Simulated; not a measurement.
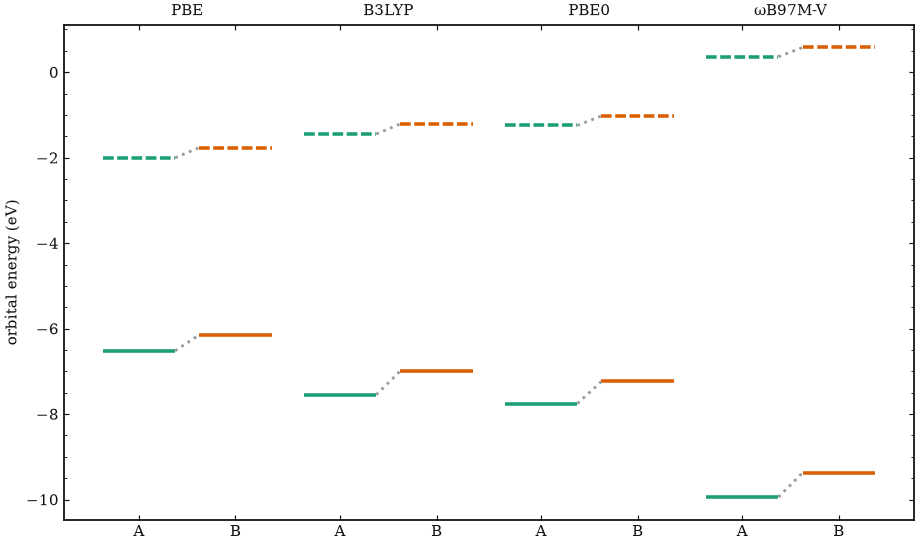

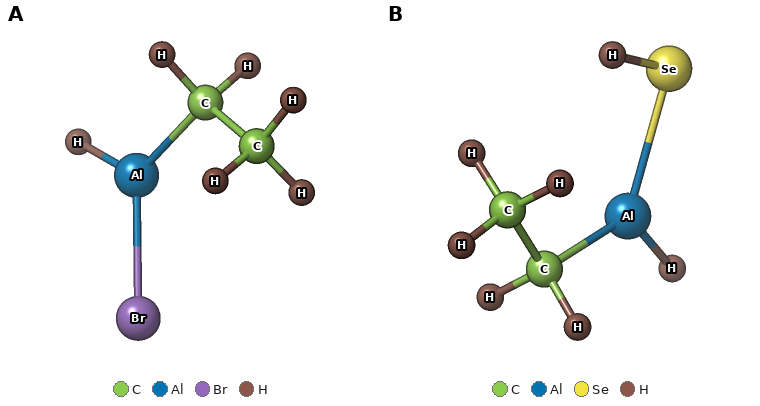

One change: A, C₂H₆AlBr (SMILES C[CH2][AlH][Br]), becomes B, C₂H₇AlSe (SMILES C[CH2][AlH][SeH]). Br on Al is replaced by SeH. HOMO (solid) and LUMO (dashed) computed in def2-TZVPP at PBE0-D4/def2-TZVP geometries, both minima by their frequencies, gas phase. Empty levels above zero depend strongly on the basis.

What does the change do to HOMO and LUMO?

Answer. PBE: the HOMO rises by 0.37 eV, the LUMO rises by 0.24 eV, and the separation goes from 4.52 to 4.38 eV. B3LYP: the HOMO rises by 0.56 eV, the LUMO rises by 0.24 eV, and the separation goes from 6.10 to 5.78 eV. PBE0: the HOMO rises by 0.52 eV, the LUMO rises by 0.22 eV, and the separation goes from 6.51 to 6.21 eV. ωB97M-V: the HOMO rises by 0.57 eV, the LUMO rises by 0.22 eV, and the separation goes from 10.30 to 9.95 eV.

Do the functionals agree on the effect?

Answer. They agree on the direction for both levels; the HOMO shift lies between 0.37 and 0.57 eV and the LUMO shift between 0.22 and 0.24 eV, while the separations themselves differ by up to 5.8 eV between functionals.

Note: one conformer of each flexible molecule.
